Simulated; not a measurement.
# SiC/AlN/ZrB2: a contact from a semiconductor to a metal

Wanted: barrier heights, local density of states and T(E) for SiC/AlN/ZrB2. The semiconductor is SiC zinc blende(111), undoped, with its far face capped by hydrogen, and the metal is ZrB2 AlB2(0001), with AlN wurtzite(0001) between them (whole bilayers). After relaxation the nearest pair at the metal is Zr–Al at 3.10 Å, at a slant. The common net has a side of 3.097 Å, which strains the semiconductor by +0.0 %, the layer between by -1.1 % and the metal by -2.6 %, against typed lattice constants near PBE's. The first steps treat the bulk crystals alone.

Calculated with an electronic-structure code; PBE DFT, plane waves, PAW files, in the first sound run; inputs show where later runs differ.

### Step 1. Starting point

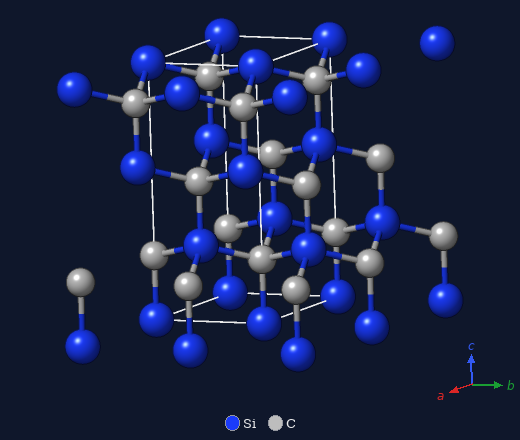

The starting structure, seen from a free direction (silicon blue, carbon light grey). 2×2×1 cells are drawn. Bonds to atoms that aren't drawn are left out. Some periodic images of atoms are drawn too.

### Step 2. The strained electrode, 6 atoms, electrode SiC zinc blende(111)

The electrode is held to the junction's net and relaxed along the normal; its spacing is used for the ideal lead layers.

File input.yaml:

```yaml
crystal:
  lattice:
    - [3.097, 0.0, 0.0]
    - [-1.5485, 2.6820806755, 0.0]
    - [0.0, 0.0, 7.5866014998]
  atoms:
    - { symbol: Si, position: [0.0, 0.0, 0.0] }
    - { symbol: C, position: [0.0, 0.0, 0.25] }
    - { symbol: Si, position: [0.3333333333, 0.6666666667, 0.3333333333] }
    - { symbol: C, position: [0.3333333333, 0.6666666667, 0.5833333333] }
    - { symbol: Si, position: [0.6666666667, 0.3333333333, 0.6666666667] }
    - { symbol: C, position: [0.6666666667, 0.3333333333, 0.9166666667] }
kpoints:
  mp_grid: { grid: [12, 12, 4] }
scf:
  occupations: { method: fermi_dirac, width: 0.1 }
  max_iter: 150
hamiltonian:
  xc: pbe
relax:
  f_tol: 0.01
  max_steps: 40
  cell: { fix: [a, b, angles] }
```

Command:

```bash
> dft run input.yaml --threads 4 --pin off --max-ram 10240MiB --backend cpu --events-out ev --progress --plain --runs-dir out
```

Numbers of over 12 decimals in the logs are rounded to 6 here.

What it wrote:

```text
Engine: dft, aarch64-unknown-linux-gnu
Pseudopotentials: kind: paw
Pseudopotential: Si, paw, valence charge 4, recommended cutoff 420 eV (normal), Si.paw
Pseudopotential: C, paw, valence charge 4, recommended cutoff 420 eV (normal), C.paw
Functional definition: PBE
  parameter kappa = 0.804
  parameter beta = 0.066725
  exchange = pbe_x(kappa = kappa, mu = beta*pi^2/3)
  correlation = pbe_c(beta = beta)
Crystal: 6 atoms, lattice volume = 63.017 Å³
Basis set: ecut = 420 eV, 1225 PW (Γ), exchange–correlation on 48×48×108 points (8 copies of the dense FFT grid, shifted against one another)
Bands: 18, of which v1, the nominal top of the filled ones, is band 12 counted from 1 (11 counted from 0)
Symmetry: 18 space group operations
Space group: R3m (ITA 160), of the structure as read, at distance tolerance 4.0e-5 Å
k-points: 69 of 576 (time reversal used)
Non-local potential: Si, projectors of the file, l = 0: 2, l = 1: 2, l = 2: 2
Non-local potential: C, projectors of the file, l = 0: 2, l = 1: 2, l = 2: 1
PAW form: soft (Blöchl's): semilocal exchange-correlation on the pseudo side does not see the compensation charge
PAW one-centre angular grid: Si, 110 points (default); XC on 64 Gauss nodes
PAW one-centre angular grid: C, 110 points (default); XC on 64 Gauss nodes
Initial density: superposition of atomic densities (neutral atoms: chi_scale 0, normalization atom), corrected by the library's trained network
Initial wavefunctions: pseudopotential atomic-orbital guess
Functional: x = pbe(κ = 0.804, μ = 0.219515), c = pbe(β = 0.066725)
SCF iter   1: F=—  HF=-2661.480583 eV  |F-HF|=—  |Δ(HF+E_count)|=         —  Δρ=2.38e-3  dr2=3.80e-3  ethr=1.77e-3  ⟨swp⟩=5.7  Hψ=7146  notcnv=0
preconditioner: auto → none  [insulator: Δε(μ)=1.348 eV  Ē_g=11.854 eV  σ=0.100 eV  W_gap=1.00  n_scr=4 (ndim 8)  ℏωp=22.9 eV  f_vac=0.000  D(μ)=0.00/eV (n_scr^D=0)  ε∞_Penn≈4.7]
SCF iter   2: F=—  HF=-2661.480514 eV  |F-HF|=—  |Δ(HF+E_count)|=   6.86e-5  Δρ=5.54e-4  dr2=5.85e-5  ethr=1.58e-5  ⟨swp⟩=2.3  Hψ=2590  notcnv=0
SCF iter   3: F=—  HF=-2661.480679 eV  |F-HF|=—  |Δ(HF+E_count)|=   1.65e-4  Δρ=2.58e-4  dr2=1.20e-5  ethr=2.44e-7  ⟨swp⟩=2.8  Hψ=1980  notcnv=0
iter 4 did not close the SCF: its close was put off for the readings that it lacked (scf_convergence_deferred on its scf_iter line)
SCF iter   4: F=-2661.480725 eV  HF=-2661.480725 eV  |F-HF|=1.88e-7  |Δ(HF+E_count)|=   4.61e-5  Δρ=1.36e-5  dr2=5.17e-8  ethr=5.01e-8  ⟨swp⟩=2.0  Hψ=1946  notcnv=0
iter 5 did not close the SCF: its close was put off for the readings that it lacked (scf_convergence_deferred on its scf_iter line)
SCF iter   5: F=-2661.480725 eV  HF=-2661.480725 eV  |F-HF|=7.41e-10  |Δ(HF+E_count)|=   2.12e-7  Δρ=1.49e-6  dr2=9.24e-10  ethr=2.16e-10  ⟨swp⟩=2.0  Hψ=1968  notcnv=0
SCF iter   6: F=-2661.480725 eV  HF=-2661.480725 eV  |F-HF|=3.09e-11  |Δ(HF+E_count)|=  8.72e-10  Δρ=2.40e-7  dr2=2.16e-11  ethr=3.85e-12  ⟨swp⟩=1.4  Hψ=3467  notcnv=0
SCF 1 converged in 6 iterations: F = -2661.480725 eV  dr2 = 2.16e-11
  greatest PAW one-centre occupation: 0.643 electrons in one spin orbital (limit 2), on the C atom at site 5 (counted from 0), in its partial waves of l = 0
relax step   1: F+E_penalty+E_count = -2661.48072521 eV  Δ(F+E_penalty+E_count) = +0.000e0 eV  max|allowed force component| = 6.019e-4 eV/Å  Δτ_max = 0.0000 Å  P = -0.028 GPa  Ω = 63.017 Å³  fix = [a, b, alpha, beta, gamma]  reactions: a -0.015, b -0.015 GPa  (6 SCF iters, dr2 threshold 1.00e-7 eV, accepted)
Crystal: 6 atoms, lattice volume = 63.013 Å³
Initial density: handed on by an earlier stage of this run
Initial wavefunctions: those handed on with the density
iter 1 solved again at ethr=1.37e-9 eV; its pass at ethr=3.10e-3 eV (dr2=3.29e-7 eV) is discarded
SCF iter   1: F=—  HF=-2661.480711 eV  |F-HF|=—  |Δ(HF+E_count)|=         —  Δρ=2.20e-5  dr2=3.34e-7  ethr=1.37e-9  ⟨swp⟩=2.7  Hψ=6870  notcnv=0
preconditioner: auto → none  [insulator: Δε(μ)=1.373 eV  Ē_g=11.864 eV  σ=0.100 eV  W_gap=1.00  n_scr=4 (ndim 8)  ℏωp=22.9 eV  f_vac=0.000  D(μ)=0.00/eV (n_scr^D=0)  ε∞_Penn≈4.7]
SCF iter   2: F=—  HF=-2661.480735 eV  |F-HF|=—  |Δ(HF+E_count)|=   2.39e-5  Δρ=5.92e-6  dr2=1.72e-8  ethr=1.37e-9  ⟨swp⟩=2.0  Hψ=2070  notcnv=0
iter 3 did not close the SCF: its close was put off for the readings that it lacked (scf_convergence_deferred on its scf_iter line)
SCF iter   3: F=-2661.480735 eV  HF=-2661.480735 eV  |F-HF|=8.64e-11  |Δ(HF+E_count)|=   4.45e-9  Δρ=1.91e-6  dr2=1.30e-9  ethr=7.19e-11  ⟨swp⟩=2.1  Hψ=2054  notcnv=0
iter 4 did not close the SCF: its close was put off for the readings that it lacked (scf_convergence_deferred on its scf_iter line)
SCF iter   4: F=-2661.480735 eV  HF=-2661.480735 eV  |F-HF|=1.64e-11  |Δ(HF+E_count)|=  2.50e-11  Δρ=3.09e-7  dr2=2.37e-11  ethr=5.40e-12  ⟨swp⟩=2.0  Hψ=2072  notcnv=0
iter 5 did not close the SCF: its close was put off for the readings that it lacked (scf_convergence_deferred on its scf_iter line)
SCF iter   5: F=-2661.480735 eV  HF=-2661.480735 eV  |F-HF|=9.09e-13  |Δ(HF+E_count)|=  1.86e-11  Δρ=2.91e-8  dr2=3.26e-13  ethr=1.00e-12  ⟨swp⟩=1.0  Hψ=1242  notcnv=0
iter 6 did not close the SCF: its close was put off for the readings that it lacked (scf_convergence_deferred on its scf_iter line)
SCF iter   6: F=-2661.480735 eV  HF=-2661.480735 eV  |F-HF|=4.55e-13  |Δ(HF+E_count)|=  4.55e-13  Δρ=5.73e-9  dr2=1.10e-14  ethr=1.00e-12  ⟨swp⟩=1.0  Hψ=1242  notcnv=0
SCF iter   7: F=-2661.480735 eV  HF=-2661.480735 eV  |F-HF|=0.00e0  |Δ(HF+E_count)|=  1.36e-12  Δρ=1.24e-9  dr2=7.56e-16  ethr=1.00e-12  ⟨swp⟩=1.0  Hψ=2760  notcnv=0
SCF 2 converged in 7 iterations: F = -2661.480735 eV  dr2 = 7.56e-16
relax step   2: F+E_penalty+E_count = -2661.48073472 eV  Δ(F+E_penalty+E_count) = -9.504e-6 eV  max|allowed force component| = 1.022e-3 eV/Å  Δτ_max = 0.0000 Å  P = -0.011 GPa  Ω = 63.013 Å³  energy of the carried Pulay correction = +8.637e-6 eV  fix = [a, b, alpha, beta, gamma]  reactions: a -0.010, b -0.010 GPa  (7 SCF iters, dr2 threshold 7.10e-9 eV, accepted)
Initial wavefunctions: pseudopotential atomic-orbital guess (no wavefunctions were taken with the density)
iter 1 solved again at ethr=7.88e-8 eV; its pass at ethr=3.10e-3 eV (dr2=1.89e-5 eV) is discarded
SCF iter   1: F=—  HF=-2661.480711 eV  |F-HF|=—  |Δ(HF+E_count)|=         —  Δρ=4.10e-6  dr2=4.73e-9  ethr=7.88e-8  ⟨swp⟩=3.0  Hψ=10492  notcnv=0
eigensolver tolerance schedule: the retry pair's looser diagonalisation over-reported the residual by 3996.91 of it (diagonalisation noise at 0.11 of the residual, at the tolerance the schedule requests for it); recorded, not acted on — ethr = c·dr2/N_el stays at c = 1.0e-1
SCF iter   2: F=—  HF=-2661.480735 eV  |F-HF|=—  |Δ(HF+E_count)|=   2.40e-5  Δρ=2.24e-6  dr2=1.79e-9  ethr=1.97e-11  ⟨swp⟩=3.0  Hψ=2815  notcnv=0
SCF iter   3: F=—  HF=-2661.480735 eV  |F-HF|=—  |Δ(HF+E_count)|=  2.13e-10  Δρ=1.44e-6  dr2=6.54e-10  ethr=7.44e-12  ⟨swp⟩=1.0  Hψ=1242  notcnv=0
SCF iter   4: F=—  HF=-2661.480735 eV  |F-HF|=—  |Δ(HF+E_count)|=  4.27e-11  Δρ=9.20e-7  dr2=2.44e-10  ethr=2.73e-12  ⟨swp⟩=1.0  Hψ=1242  notcnv=0
SCF iter   5: F=—  HF=-2661.480735 eV  |F-HF|=—  |Δ(HF+E_count)|=  1.82e-12  Δρ=7.00e-7  dr2=1.37e-10  ethr=1.02e-12  ⟨swp⟩=1.0  Hψ=1242  notcnv=0
SCF iter   6: F=—  HF=-2661.480735 eV  |F-HF|=—  |Δ(HF+E_count)|=  9.09e-13  Δρ=5.39e-7  dr2=8.16e-11  ethr=1.00e-12  ⟨swp⟩=1.0  Hψ=1242  notcnv=0
iter 7 did not close the SCF: its close was put off for the readings that it lacked (scf_convergence_deferred on its scf_iter line)
SCF iter   7: F=-2661.480735 eV  HF=-2661.480735 eV  |F-HF|=1.82e-12  |Δ(HF+E_count)|=  9.09e-13  Δρ=2.86e-7  dr2=2.31e-11  ethr=1.00e-12  ⟨swp⟩=1.0  Hψ=1242  notcnv=0
iter 8 did not close the SCF: its close was put off for the readings that it lacked (scf_convergence_deferred on its scf_iter line)
SCF iter   8: F=-2661.480735 eV  HF=-2661.480735 eV  |F-HF|=4.55e-13  |Δ(HF+E_count)|=  9.09e-13  Δρ=1.04e-7  dr2=3.04e-12  ethr=1.00e-12  ⟨swp⟩=1.0  Hψ=1242  notcnv=0
iter 9 did not close the SCF: its close was put off for the readings that it lacked (scf_convergence_deferred on its scf_iter line)
SCF iter   9: F=-2661.480735 eV  HF=-2661.480735 eV  |F-HF|=4.55e-13  |Δ(HF+E_count)|=  9.09e-13  Δρ=3.64e-8  dr2=3.63e-13  ethr=1.00e-12  ⟨swp⟩=1.0  Hψ=1242  notcnv=0
iter 10 did not close the SCF: its close was put off for the readings that it lacked (scf_convergence_deferred on its scf_iter line)
SCF iter  10: F=-2661.480735 eV  HF=-2661.480735 eV  |F-HF|=1.36e-12  |Δ(HF+E_count)|=  4.55e-13  Δρ=3.81e-10  dr2=8.67e-17  ethr=1.00e-12  ⟨swp⟩=1.0  Hψ=1242  notcnv=0
SCF iter  11: F=-2661.480735 eV  HF=-2661.480735 eV  |F-HF|=9.09e-13  |Δ(HF+E_count)|=  9.09e-13  Δρ=4.02e-10  dr2=8.26e-17  ethr=1.00e-12  ⟨swp⟩=1.0  Hψ=2766  notcnv=0
SCF 3 converged in 11 iterations: F = -2661.480735 eV  dr2 = 8.26e-17
relax step   3: F+E_penalty+E_count = -2661.48073472 eV  Δ(F+E_penalty+E_count) = +2.274e-12 eV  max|allowed force component| = 1.022e-3 eV/Å  Δτ_max = 0.0000 Å  P = -0.012 GPa  Ω = 63.013 Å³  fix = [a, b, alpha, beta, gamma]  reactions: a -0.011, b -0.011 GPa  stress off target by 1.37e-2 GPa on what of the cell is left free  SCF on the basis re-selected at this cell (its energy is not comparable with the rows above)  (11 SCF iters)
basis re-selected at this cell: Δ(F+E_penalty+E_count) = +2.274e-12 eV, ΔP = -0.000 GPa vs the last step (what re-selecting the basis moved, of the pressure what is left beyond the Pulay correction that the steps carried, after the strain that the cell walked since its last selection, with what the two solves' SCF thresholds leave and, on support functions, any second-order correction that the steps lacked; it is no  [...]
SCF converged after 11 iterations
Free energy (F): -2661.480735 eV
Harris-Foulkes:  -2661.480735 eV  (|F-HF|=9.09e-13)
Internal energy: -2661.480680 eV  (E = F + TS)
E sigma→0 (E₀):  -2661.480708 eV
Entropy (-TS):   -0.000054 eV (-0.009 meV/atom)
Fermi energy:    10.071551 eV
--- Per-component energies (eV) ---
  E_band       = 82.509951
  E_kinetic    = 404.742827
  E_local      = -315.956988  (includes V_loc(G=0)·N_el)
  E_nonlocal   = 154.990211
  E_hartree    = 96.611039
  E_xc         = -315.708293
  E_vxc        = -327.066085  (∫ρ·V_xc dr)
  E_paw        = -1836.062422  (= ΣΔE_a)
  E_vpaw       = -27.422126  (= ΣTr[D̂ρ^β])
  E_aug_tail   = 0.000034  (compensation charges beyond the density's cutoff)
  E_ewald      = -850.097088
  E_smearing   = -0.000054  (= −TS)
  E_closure    = 0.000000  (closes the sum)
  Σ components = -2661.480735   (vs F -2661.480735, Δ=0.00e0)
--- Forces (eV/Å), atoms counted from 1 ---
  atom   1  Si    -0.00000000     0.00000000     0.00102225
  atom   2  C      0.00000000    -0.00000000    -0.00102214
  atom   3  Si    -0.00000000     0.00000000     0.00102225
  atom   4  C      0.00000000    -0.00000000    -0.00102214
  atom   5  Si    -0.00000000     0.00000000     0.00102225
  atom   6  C      0.00000000    -0.00000000    -0.00102214
  max |Σ_I F_I| component: 3.54e-7 eV/Å
--- Stress (GPa, compression-positive) ---
       -0.010601       0.000000      -0.000000
        0.000000      -0.010601      -0.000000
       -0.000000      -0.000000      -0.013740
  P = ⅓ Tr σ = -0.0116 GPa (-0.116 kbar)
--- Relaxed structure (2 steps of the walk, 2 accepted, 1 SCFs on fresh bases) ---
  F+E_penalty+E_count = -2661.48073472 eV   max|allowed force component| = 1.022e-3 eV/Å   (the final SCF, on the basis selected at the relaxed cell)
  cell:  # Å, volume = 63.0125 Å³
    - [3.097000, 0, 0]
    - [-1.548500, 2.682081, 0]
    - [0, 0, 7.586017]
  atoms:
    - { symbol: Si, position: [0, 0, -3.873759538431512e-6] }
    - { symbol: C, position: [0, 0, 0.250004] }
    - { symbol: Si, position: [0.333333, 0.666667, 0.333329] }
    - { symbol: C, position: [0.333333, 0.666667, 0.583337] }
    - { symbol: Si, position: [0.666667, 0.333333, 0.666663] }
    - { symbol: C, position: [0.666667, 0.333333, 0.916671] }
```

Wall time 5 s (4 threads of Arm Neoverse V2, shared host); peak memory 0.42 GiB; 19 s of CPU time.

Little changed from the start: no atom moved by 0.005 Å and no cell edge by 0.1 %.

This step gave:

* free energy: -2661.4807 eV
* Fermi energy: 10.07 eV
* pressure: -0.01165 GPa

### Step 3. Layer spacing of the electrode, 3 atoms, electrode ZrB2 AlB2(0001)

System of this step: ZrB2. The structure is hexagonal, space group P6/mmm (No. 191). Conventional cell: a = 3.097 Å, b = 3.097 Å, c = 3.615 Å, α = 90.00°, β = 90.00°, γ = 120.00°. Zr has 12 B at 2.54 Å nearest. Nearest to B lie 3 B at 1.79 Å and 6 Zr at 2.54 Å. Farther neighbours are not listed.

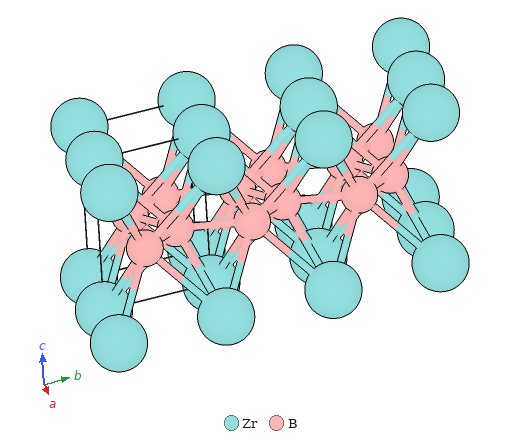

The cell of this step (zirconium light teal, boron pink). 2×3×1 cells are drawn. Some periodic images of atoms are drawn too.

The electrode is held to the junction's net and relaxed along the normal; its spacing is used for the ideal lead layers.

input.yaml, the sections that differ from step 2:

```yaml
crystal:
  lattice:
    - [3.097, 0.0, 0.0]
    - [-1.5485, 2.6820806755, 0.0]
    - [0.0, 0.0, 3.6148600629]
  atoms:
    - { symbol: Zr, position: [0.0, 0.0, 0.0] }
    - { symbol: B, position: [0.3333333333, 0.6666666667, 0.5] }
    - { symbol: B, position: [0.6666666667, 0.3333333333, 0.5] }
kpoints:
  mp_grid: { grid: [12, 12, 9] }
# scf, hamiltonian, relax: as in step 2
```

What it wrote:

```text
[...]
Crystal: 3 atoms, lattice volume = 30.026 Å³
Basis set: ecut = 420 eV, 565 PW (Γ), exchange–correlation on 48×48×50 points (8 copies of the dense FFT grid, shifted against one another)
Bands: 13, of which v1, the nominal top of the filled ones, is band 9 counted from 1 (8 counted from 0)
Symmetry: 24 space group operations
[...]
k-points: 95 of 1296
[...]
SCF iter   1: F=—  HF=-4498.665195 eV  |F-HF|=—  |Δ(HF+E_count)|=         —  Δρ=1.19e-3  dr2=1.95e-4  ethr=1.77e-3  ⟨swp⟩=4.8  Hψ=6043  notcnv=0
[...]
SCF iter   6: F=-4498.665201 eV  HF=-4498.665201 eV  |F-HF|=3.34e-9  |Δ(HF+E_count)|=   8.29e-9  Δρ=4.64e-6  dr2=4.42e-9  ethr=1.91e-10  ⟨swp⟩=1.5  Hψ=3843  notcnv=0
SCF 1 converged in 6 iterations: F = -4498.665201 eV  dr2 = 4.42e-9
[...]
relax step   1: F+E_penalty+E_count = -4498.66520131 eV  Δ(F+E_penalty+E_count) = +0.000e0 eV  max|allowed force component| = 8.635e-17 eV/Å  Δτ_max = 0.0000 Å  P = +7.610 GPa  Ω = 30.026 Å³  fix = [a, b, alpha, beta, gamma]  reactions: a +13.022, b +13.022 GPa  (6 SCF iters, dr2 threshold 1.00e-7 eV, accepted)
Crystal: 3 atoms, lattice volume = 29.646 Å³
Basis set: ecut = 420 eV, 563 PW (Γ), exchange–correlation on 48×48×50 points (8 copies of the dense FFT grid, shifted against one another)
[...]
SCF iter   6: F=-4498.666447 eV  HF=-4498.666447 eV  |F-HF|=4.55e-12  |Δ(HF+E_count)|=  9.09e-12  Δρ=2.34e-7  dr2=1.29e-11  ethr=1.59e-12  ⟨swp⟩=1.0  Hψ=3655  notcnv=0
SCF 2 converged in 6 iterations: F = -4498.666447 eV  dr2 = 1.29e-11
relax step   2: F+E_penalty+E_count = -4498.66644748 eV  Δ(F+E_penalty+E_count) = -1.246e-3 eV  max|allowed force component| = 4.071e-16 eV/Å  Δτ_max = 0.0000 Å  P = +10.800 GPa  Ω = 29.646 Å³  energy of the carried Pulay correction = +5.106e-4 eV  fix = [a, b, alpha, beta, gamma]  reactions: a +14.864, b +14.864 GPa  (6 SCF iters, dr2 threshold 3.00e-7 eV, accepted)
Crystal: 3 atoms, lattice volume = 29.819 Å³
[...]
SCF iter   6: F=-4498.667614 eV  HF=-4498.667614 eV  |F-HF|=9.09e-13  |Δ(HF+E_count)|=  1.36e-11  Δρ=1.09e-7  dr2=3.21e-12  ethr=1.00e-12  ⟨swp⟩=1.0  Hψ=2907  notcnv=0
SCF 3 converged in 6 iterations: F = -4498.667614 eV  dr2 = 3.21e-12
relax step   3: F+E_penalty+E_count = -4498.66761437 eV  Δ(F+E_penalty+E_count) = -1.167e-3 eV  max|allowed force component| = 6.723e-16 eV/Å  Δτ_max = 0.0000 Å  P = +9.321 GPa  Ω = 29.819 Å³  energy of the carried Pulay correction = +2.780e-4 eV  fix = [a, b, alpha, beta, gamma]  reactions: a +14.010, b +14.010 GPa  (6 SCF iters, dr2 threshold 3.00e-7 eV, accepted)
[...]
relax step   4: F+E_penalty+E_count = -4498.66762000 eV  Δ(F+E_penalty+E_count) = -5.626e-6 eV  max|allowed force component| = 2.837e-16 eV/Å  Δτ_max = 0.0000 Å  P = +9.352 GPa  Ω = 29.815 Å³  energy of the carried Pulay correction = +2.829e-4 eV  fix = [a, b, alpha, beta, gamma]  reactions: a +14.028, b +14.028 GPa  (6 SCF iters, dr2 threshold 8.47e-9 eV, accepted)
Basis set: ecut = 420 eV, 563 PW (Γ), exchange–correlation on 48×48×48 points (8 copies of the dense FFT grid, shifted against one another)
[...]
SCF iter   8: F=-4498.667361 eV  HF=-4498.667361 eV  |F-HF|=2.73e-12  |Δ(HF+E_count)|=  1.82e-12  Δρ=2.70e-10  dr2=2.33e-17  ethr=1.00e-12  ⟨swp⟩=2.0  Hψ=3232  notcnv=0
SCF 5 converged in 8 iterations: F = -4498.667361 eV  dr2 = 2.33e-17
relax step   5: F+E_penalty+E_count = -4498.66736117 eV  Δ(F+E_penalty+E_count) = +2.588e-4 eV  max|allowed force component| = 2.529e-16 eV/Å  Δτ_max = 0.0000 Å  P = +9.341 GPa  Ω = 29.815 Å³  fix = [a, b, alpha, beta, gamma]  reactions: a +14.022, b +14.022 GPa  stress off target by 2.06e-2 GPa on what of the cell is left free  SCF on the basis re-selected at this cell (its energy is not comparable with the rows above)  (8 SCF iters)
[...]
SCF converged after 8 iterations
Free energy (F): -4498.667361 eV
[...]
Internal energy: -4498.659411 eV  (E = F + TS)
E sigma→0 (E₀):  -4498.663386 eV
Entropy (-TS):   -0.007950 eV (-2.650 meV/atom)
Fermi energy:    16.317348 eV
[...]
--- Stress (GPa, compression-positive) ---
       14.022337       0.000000      -0.000000
        0.000000      14.022337       0.000000
       -0.000000       0.000000      -0.020563
  P = ⅓ Tr σ = 9.3414 GPa (93.414 kbar)
--- Relaxed structure (4 steps of the walk, 4 accepted, 1 SCFs on fresh bases) ---
[...]
cell:  # Å, volume = 29.8152 Å³
    - [3.097000, 0, 0]
    - [-1.548500, 2.682081, 0]
    - [0, 0, 3.589417]
  atoms:
    - { symbol: Zr, position: [0, 0, 0.0] }
    - { symbol: B, position: [0.333333, 0.666667, 0.500000] }
    - { symbol: B, position: [0.666667, 0.333333, 0.500000] }
```

It took 2.6 s on 4 threads; peak memory 0.35 GiB.

Relaxation path:

```csv
step,energy less that of the first step (eV),largest force component (eV/Å),pressure (GPa),volume (Å³)
1,0.0000,0.0000,7.61,30.03
2,-0.0012,0.0000,10.80,29.65
3,-0.0024,0.0000,9.32,29.82
4,-0.0024,0.0000,9.35,29.82
5*,-0.0022,0.0000,9.34,29.82
```

Relaxation steps marked * repeat the geometry before them on a plane-wave basis chosen anew for their cell, so energy and pressure can jump there.

Forces are held to the 24 operations that the run works with; a distortion that breaks them can't arise in this run.

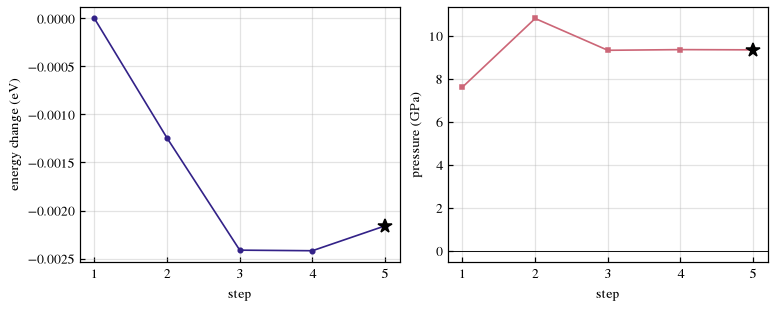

Energy and pressure along the relaxation. Stars mark steps on a basis chosen anew.

```csv
"conventional cell, symmetrised",before,after,change
a (Å),3.097,3.097,-0.0 %
b (Å),3.097,3.097,-0.0 %
c (Å),3.615,3.589,-0.7 %
volume (Å³/atom),10.01,9.94,-0.7 %
```

The relaxed structure:

```xyz
3
Lattice="3.0970 0.0000 0.0000 -1.5485 2.6821 0.0000 0.0000 0.0000 3.5894" Properties=species:S:1:pos:R:3 pbc="T T T"
Zr    0.0000    0.0000    0.0000
B     0.0000    1.7881    1.7947
B     1.5485    0.8940    1.7947
```

Numbers from this step:

```
free energy  : -4498.6674 eV
Fermi energy : 16.32 eV
pressure     : 9.341 GPa
```

(Part 1 of 5 ends here.)

[Logs are printed without paths, hosts, clocks, repeated set-up lines and the standing remarks that a program may print on its own settings, such as how far it seeks lower states.]

[Hosts, paths, dates, database ids (printed as entryN), source tags and the programs' standing remarks are cut or masked in the printed files.]
